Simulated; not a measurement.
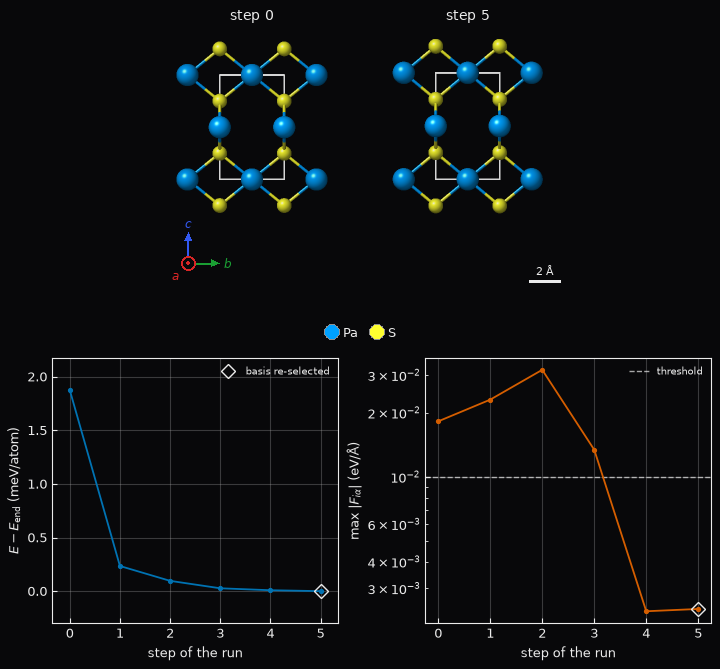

First and last geometry of a relaxation of crystalline PaS (built on the PtS type), with the history of the run. A ball-and-stick model of the cell of the calculation, seen along the a axis.

All numbers below come from DFT PBE+U, scalar-relativistic, plane waves, PAW. Settings: plane-wave cutoff 420 eV; k-point mesh 8 × 8 × 4; occupations gaussian; smearing width 0.05 eV; U Pa 3.0 eV; collinear spin; cell relaxed at fixed volume; force threshold 0.01 eV/Å; at most 40 steps.

### What do the curves and the structures tell?

It converged. The largest moves relative to the cell, 0.015 Å, are those of S atoms. Pa stays in place. The drawn cell changes at constant volume: a 4.253 → 4.208 Å (−1.1 %), b 4.272 → 4.236 Å (−0.8 %), c 6.920 → 7.052 Å (+1.9 %), β 90.8° → 90.3°. Among the contacts that change: Pa–S 2.743 → 2.748 Å. The space group stays P2/m (No. 10). Over 4 accepted moves (5 points after the start) the energy falls by 1.9 meV per atom. Largest force component: 0.018 eV/Å at the start, 0.0024 eV/Å at the end. The pressure goes from 0.10 to −0.13 GPa. At 1 point the geometry stayed and the basis and grid were re-selected for the new cell (energy shift of less than 0.05 meV per atom at most each time). The run took about 11 core-minutes on a shared host.
